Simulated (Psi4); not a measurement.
GaSiH3F2: single-point calculation (part 1 of 2)

System: GaSiH3F2.
Method: MP2/def2-TZVP, UHF (Psi4 1.11).

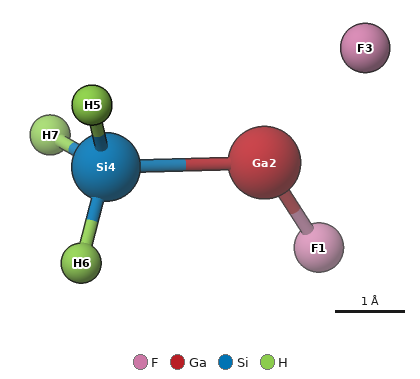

*The structure (ball-and-stick view, seen at a tilt; atoms are numbered from 1 in the order of the input). Sticks mark near contacts.*

### The input (run.py)
```python
import psi4

psi4.set_memory(1600000000)
psi4.set_num_threads(1)
psi4.core.set_output_file('psi4.out', False)

with open('f2gah3si.xyz') as f:
    atoms = ''.join(f.readlines()[2:])
mol = psi4.geometry('0 1\n' + atoms + 'symmetry c1')

psi4.set_options({
    'reference': 'uhf',
    'guess_mix': True,
    'num_frozen_docc': 16,
})

psi4.set_options({'reference': 'uhf', 'stability_analysis': 'follow', 'max_attempts': 5})
psi4.energy("scf/def2-TZVP")
psi4.set_options({'stability_analysis': 'none', 'guess': 'read', 'guess_mix': False})

e = psi4.energy("mp2/def2-TZVP", molecule=mol)
print(f'total energy {e:.8f} hartree = {e * 27.211386:.5f} eV')
```

### File f2gah3si.xyz
```
7
F2GaH3Si
F     -0.128697    -1.555725     2.220574
Ga     0.283403    -0.711025     0.744574
F      2.304600    -1.409500    -0.029300
Si    -1.102497     0.923075    -0.308326
H     -0.275197     1.755275    -1.214326
H     -1.733997     1.760775     0.740074
H     -2.145897     0.204275    -1.081826
```

Run on 1 thread of AMD EPYC (Zen 3), 176 GiB of memory available, shared host.

Launch command:
```bash
python run.py
```

### What the program printed
```
=> Loading Basis Set <=

    Name: DEF2-TZVP
    Role: ORBITAL
    Keyword: BASIS

         ---------------------------------------------------------
                                   SCF
                              UHF Reference
                        1 Threads,   1525 MiB Core
         ---------------------------------------------------------

  ==> Geometry <==

    Molecular point group: c1
    Full point group: C1

    Geometry (in Angstrom), charge = 0, multiplicity = 1:

       Center              X                  Y                   Z               Mass
    ------------   -----------------  -----------------  -----------------  -----------------
         F           -0.316050489946    -1.006373348360     1.620552540384    18.998403162730
         GA           0.096049510054    -0.161673348360     0.144552540384    68.925573500000
         F            2.117246510054    -0.860148348360    -0.629321459616    18.998403162730
         SI          -1.289850489946     1.472426651640    -0.908347459616    27.976926534650
         H           -0.462550489946     2.304626651640    -1.814347459616     1.007825032230
         H           -1.921350489946     2.310126651640     0.140052540384     1.007825032230
         H           -2.333250489946     0.753626651640    -1.681847459616     1.007825032230

  Running in c1 symmetry.

  Rotational constants: A =      0.15729  B =      0.07184  C =      0.05019 [cm^-1]
  Rotational constants: A =   4715.36431  B =   2153.71416  C =   1504.65665 [MHz]
  Nuclear repulsion =  330.090288881866968

  Charge       = 0
  Multiplicity = 1
  Electrons    = 66
  Nalpha       = 33
  Nbeta        = 33

  ==> Algorithm <==

  SCF Algorithm Type is DF.
  DIIS enabled.
  MOM disabled.
  Fractional occupation disabled.
  Guess Type is SAD.
  Energy threshold   = 1.00e-06
  Density threshold  = 1.00e-06
  Integral threshold = 1.00e-12

  ==> Primary Basis <==

  Basis Set: DEF2-TZVP
    Blend: DEF2-TZVP
    Number of shells: 63
    Number of basis functions: 165
    Number of Cartesian functions: 187
    Spherical Harmonics?: true
    Max angular momentum: 3

   => Loading Basis Set <=

    Name: (DEF2-TZVP AUX)
    Role: JKFIT
    Keyword: DF_BASIS_SCF

  ==> Integral Setup <==

  DFHelper Memory: AOs need 0.119 GiB; user supplied 1.118 GiB.
  SCF_SUBTYPE=INCORE selected. In-core MEM_DF algorithm will be used.
  Using in-core AOs.

  ==> MemDFJK: Density-Fitted J/K Matrices <==

    J tasked:                   Yes
    K tasked:                   Yes
    wK tasked:                   No
    Memory [MiB]:              1144
    Algorithm:                 Core
    Schwarz Cutoff:           1E-12
    Mask sparsity (%):      10.2700
    Fitting Condition:        1E-10

   => Auxiliary Basis Set <=

  Basis Set: (DEF2-TZVP AUX)
    Blend: DEF2-UNIVERSAL-JKFIT
    Number of shells: 166
    Number of basis functions: 602
    Number of Cartesian functions: 772
    Spherical Harmonics?: true
    Max angular momentum: 5

  Minimum eigenvalue in the overlap matrix is 2.6081716339E-03.
  Reciprocal condition number of the overlap matrix is 5.1015053870E-04.
    Using symmetric orthogonalization.

  ==> Pre-Iterations <==

  SCF Guess: Superposition of Atomic Densities via on-the-fly atomic UHF (no occupation information).

   -------------------------
    Irrep   Nso     Nmo
   -------------------------
     A        165     165
   -------------------------
    Total     165     165
   -------------------------

  ==> Iterations <==

                           Total Energy        Delta E     RMS |[F,P]|

   @DF-UHF iter SAD: -2407.57544138260710   -2.40758e+03   0.00000e+00
  Mixing beta HOMO/LUMO orbitals (33,34)
   @DF-UHF iter   1: -2411.47338305917674   -3.89794e+00   1.74006e-02 DIIS/ADIIS
   @DF-UHF iter   2: -2409.92384433216375    1.54954e+00   2.48268e-02 DIIS/ADIIS
   @DF-UHF iter   3: -2411.37418057328568   -1.45034e+00   1.83886e-02 DIIS/ADIIS
   @DF-UHF iter   4: -2412.90848739425655   -1.53431e+00   1.20506e-03 DIIS/ADIIS
   @DF-UHF iter   5: -2412.92907895685494   -2.05916e-02   5.33532e-04 DIIS/ADIIS
   @DF-UHF iter   6: -2412.93200703679713   -2.92808e-03   1.61498e-04 DIIS/ADIIS
   @DF-UHF iter   7: -2412.93272339034456   -7.16354e-04   5.74261e-05 DIIS
   @DF-UHF iter   8: -2412.93296286020586   -2.39470e-04   3.45434e-05 DIIS
   @DF-UHF iter   9: -2412.93304813348732   -8.52733e-05   2.42173e-05 DIIS
   @DF-UHF iter  10: -2412.93311799666799   -6.98632e-05   9.90420e-06 DIIS
   @DF-UHF iter  11: -2412.93313113601334   -1.31393e-05   2.96184e-06 DIIS
   @DF-UHF iter  12: -2412.93313185435181   -7.18338e-07   1.65662e-06 DIIS
   @DF-UHF iter  13: -2412.93313208189647   -2.27545e-07   1.07606e-06 DIIS
   @DF-UHF iter  14: -2412.93313221710741   -1.35211e-07   6.26639e-07 DIIS
  Energy and wave function converged.

    Wavefunction stable under totally symmetric rotations.
    Lowest totally symmetric eigenvalue: 0.098061
    Lowest UHF->UHF stability eigenvalues:
       A 0.098061

    Stability analysis over.

  ==> Post-Iterations <==

   @Spin Contamination Metric:   2.722422821E-07
   @S^2 Expected:                0.000000000E+00
   @S^2 Observed:                2.722422821E-07
   @S   Expected:                0.000000000E+00
   @S   Observed:                0.000000000E+00

    Orbital Energies [Eh]
    ---------------------

    Alpha Occupied:

       1A   -378.902843     2A    -68.830835     3A    -48.250438
       4A    -42.580130     5A    -42.577746     6A    -42.576031
       7A    -26.268382     8A    -26.165312     9A     -6.479936
      10A     -6.181542    11A     -4.576683    12A     -4.570676
      13A     -4.569449    14A     -4.288034    15A     -4.287274
      16A     -4.287203    17A     -1.550102    18A     -1.406198
      19A     -1.286852    20A     -1.286527    21A     -1.283942
      22A     -1.279741    23A     -1.273583    24A     -0.774050
      25A     -0.677655    26A     -0.630370    27A     -0.627366
      28A     -0.537756    29A     -0.536023    30A     -0.525925
      31A     -0.509962    32A     -0.509935    33A     -0.457478

    Alpha Virtual:

      34A      0.012189    35A      0.034410    36A      0.075571
      37A      0.120826    38A      0.133847    39A      0.135742
      40A      0.158190    41A      0.228767    42A      0.229683
      43A      0.260635    44A      0.273678    45A      0.296017
      46A      0.304368    47A      0.326694    48A      0.342395
      49A      0.354986    50A      0.361329    51A      0.412155
      52A      0.414580    53A      0.463777    54A      0.468528
      55A      0.475942    56A      0.523649    57A      0.574074
      58A      0.608751    59A      0.697941    60A      0.704273
      61A      0.736292    62A      0.795306    63A      0.838679
      64A      0.844010    65A      0.874959    66A      0.877129
      67A      0.904990    68A      0.927172    69A      0.948217
      70A      0.962989    71A      1.008504    72A      1.035619
      73A      1.051104    74A      1.102592    75A      1.107326
      76A      1.117615    77A      1.131388    78A      1.145236
      79A      1.159625    80A      1.178642    81A      1.236756
      82A      1.250406    83A      1.260177    84A      1.272170
      85A      1.288879    86A      1.293874    87A      1.332506
      88A      1.338646    89A      1.436301    90A      1.462334
      91A      1.546694    92A      1.567613    93A      1.582225
      94A      1.640586    95A      1.676753    96A      1.778163
      97A      2.090581    98A      2.092919    99A      2.126626
     100A      2.205154   101A      2.224562   102A      2.283486
     103A      2.335280   104A      2.346385   105A      2.394465
     106A      2.397952   107A      2.414860   108A      2.426649
     109A      2.500107   110A      2.527069   111A      2.540835
     112A      2.545142   113A      2.594653   114A      2.598954
     115A      2.654462   116A      2.699429   117A      2.720113
     118A      2.747725   119A      2.838065   120A      2.919139
     121A      2.989901   122A      3.123372   123A      3.135112
     124A      3.643374   125A      3.769267   126A      3.772088
     127A      3.796416   128A      3.825763   129A      3.872298
     130A      3.934207   131A      4.132112   132A      4.332428
     133A      4.408365   134A      4.557468   135A      5.481584
     136A      6.701371   137A      6.719840   138A      6.796515
     139A      7.421491   140A      7.421542   141A      7.423542
     142A      7.423786   143A      7.437077   144A      7.451798
     145A      7.482510   146A      7.526751   147A      7.527605
     148A      7.535231   149A      7.536585   150A      7.536689
     151A      7.544827   152A      7.555127   153A      8.924643
     154A      8.930652   155A      9.006848   156A      9.009982
     157A      9.053618   158A      9.077753   159A      9.142421
     160A      9.155164   161A      9.279320   162A      9.429843
     163A     11.097711   164A     58.590872   165A     58.649388

    Beta Occupied:

       1A   -378.902843     2A    -68.830834     3A    -48.250438
       4A    -42.580130     5A    -42.577746     6A    -42.576031
       7A    -26.268379     8A    -26.165346     9A     -6.479936
      10A     -6.181540    11A     -4.576683    12A     -4.570671
      13A     -4.569451    14A     -4.288030    15A     -4.287272
      16A     -4.287203    17A     -1.550097    18A     -1.406294
      19A     -1.286851    20A     -1.286528    21A     -1.283942
      22A     -1.279740    23A     -1.273582    24A     -0.774041
      25A     -0.677650    26A     -0.630357    27A     -0.627363
      28A     -0.537767    29A     -0.536034    30A     -0.526022
      31A     -0.510010    32A     -0.509981    33A     -0.457551

    Beta Virtual:

      34A      0.012189    35A      0.034403    36A      0.075573
      37A      0.120828    38A      0.133849    39A      0.135744
      40A      0.158190    41A      0.228773    42A      0.229683
      43A      0.260640    44A      0.273683    45A      0.296020
      46A      0.304373    47A      0.326696    48A      0.342406
      49A      0.354990    50A      0.361331    51A      0.412155
      52A      0.414582    53A      0.463785    54A      0.468530
      55A      0.475948    56A      0.523652    57A      0.574078
      58A      0.608754    59A      0.697940    60A      0.704277
      61A      0.736298    62A      0.795308    63A      0.838646
      64A      0.844010    65A      0.874952    66A      0.877129
      67A      0.905000    68A      0.927171    69A      0.948228
      70A      0.962992    71A      1.008504    72A      1.035623
      73A      1.051104    74A      1.102588    75A      1.107332
      76A      1.117616    77A      1.131390    78A      1.145236
      79A      1.159630    80A      1.178645    81A      1.236758
      82A      1.250410    83A      1.260179    84A      1.272172
      85A      1.288881    86A      1.293876    87A      1.332511
      88A      1.338647    89A      1.436305    90A      1.462338
      91A      1.546698    92A      1.567613    93A      1.582228
      94A      1.640589    95A      1.676756    96A      1.778167
      97A      2.090580    98A      2.092920    99A      2.126627
     100A      2.205155   101A      2.224562   102A      2.283487
     103A      2.335280   104A      2.346384   105A      2.394461
     106A      2.397948   107A      2.414849   108A      2.426644
     109A      2.500098   110A      2.527055   111A      2.540835
     112A      2.545142   113A      2.594654   114A      2.598949
     115A      2.654455   116A      2.699429   117A      2.720108
     118A      2.747724   119A      2.838049   120A      2.919138
     121A      2.989902   122A      3.123374   123A      3.135110
     124A      3.643374   125A      3.769215   126A      3.772087
     127A      3.796393   128A      3.825741   129A      3.872298
     130A      3.934205   131A      4.132094   132A      4.332428
     133A      4.408332   134A      4.557463   135A      5.481584
     136A      6.701373   137A      6.719839   138A      6.796519
     139A      7.421492   140A      7.421543   141A      7.423543
     142A      7.423787   143A      7.437077   144A      7.451798
     145A      7.482510   146A      7.526728   147A      7.527582
     148A      7.535200   149A      7.536579   150A      7.536681
     151A      7.544796   152A      7.555093   153A      8.924647
     154A      8.930654   155A      9.006827   156A      9.009961
     157A      9.053555   158A      9.077694   159A      9.142421
     160A      9.155155   161A      9.279255   162A      9.429845
     163A     11.097713   164A     58.590856   165A     58.649386

    Final Occupation by Irrep:
              A
    DOCC [    33 ]
    SOCC [     0 ]
    NA   [    33 ]
    NB   [    33 ]

  @DF-UHF Final Energy: -2412.93313221710741

   => Energetics <=

    Nuclear Repulsion Energy =            330.0902888818669680
    One-Electron Energy =               -4024.9545872922662966
    Two-Electron Energy =                1281.9311661932920288
    Total Energy =                      -2412.9331322171074135

  UHF NO Occupations:
  HONO-2 :   31  A 2.0000000
  HONO-1 :   32  A 2.0000000
  HONO-0 :   33  A 1.9999999
  LUNO+0 :   34  A 0.0000001
  LUNO+1 :   35  A 0.0000000
  LUNO+2 :   36  A 0.0000000
  LUNO+3 :   37  A 0.0000000

Computation Completed

Properties will be evaluated at   0.000000,   0.000000,   0.000000 [a0]

Properties computed using the SCF density matrix

 Multipole Moments:

 ------------------------------------------------------------------------------------
     Multipole            Electronic (a.u.)      Nuclear  (a.u.)        Total (a.u.)
 ------------------------------------------------------------------------------------

 L = 1.  Multiply by 2.5417464519 to convert [e a0] to [Debye]
 Dipole X            :          4.7805510           -6.7779928           -1.9974418
 Dipole Y            :         -6.3482969            7.8835292            1.5352324
 Dipole Z            :          4.6940320           -5.0470774           -0.3530454
 Magnitude           :                                                    2.5438855

 ------------------------------------------------------------------------------------

	total time  =         17 seconds =       0.28 minutes

    SCF Algorithm Type (re)set to DF.

   => Loading Basis Set <=

    Name: DEF2-TZVP
    Role: ORBITAL
    Keyword: BASIS

         ---------------------------------------------------------
                                   SCF
                              UHF Reference
                        1 Threads,   1525 MiB Core
         ---------------------------------------------------------

  ==> Geometry <==

    Molecular point group: c1
    Full point group: C1
```

Cost: the Psi4 run behind this (7 atoms in its input) took 23 s on one thread of AMD EPYC 7R43 (Zen 3). The machine was shared, so the time is rough.
